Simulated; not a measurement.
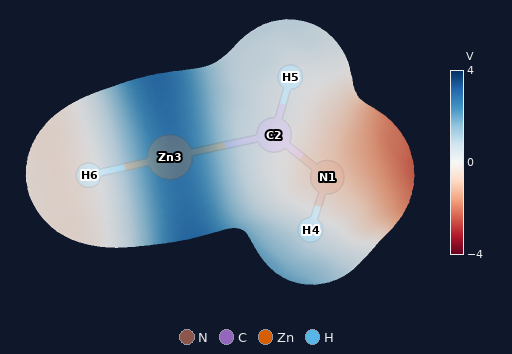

The picture shows: CH₃NZn (SMILES N=[CH][ZnH]). The molecular electrostatic potential painted on the density surface at 0.004 e/bohr³, seen across its widest extent; red is negative and blue positive.

All numbers below come from an electronic-structure code, RKS PBE0-D4/def2-SVP.

```xyz
6

N    -0.8839   -0.9614   -0.9351
C    -0.1864    0.0793   -0.6889
Zn    0.7078    0.6329    0.9876
H    -0.9593   -1.5644   -0.1066
H    -0.0816    0.7582   -1.5633
H     1.4034    1.0554    2.3064
```

Q: Describe the electrostatic potential map.

A: The most negative region (about −2.4 V, or −55 kcal/mol for a unit charge) lies over N1, the most positive (about +3.0 V, or +69 kcal/mol for a unit charge) over Zn3. N1 is a likely acceptor of a hydrogen bond.

Cost: the PBE0-D4/def2-SVP relaxation behind this (6 atoms in its input) needed 27 s of wall time on one thread of Arm Neoverse V2. The host was shared with other jobs. The program was a development build.
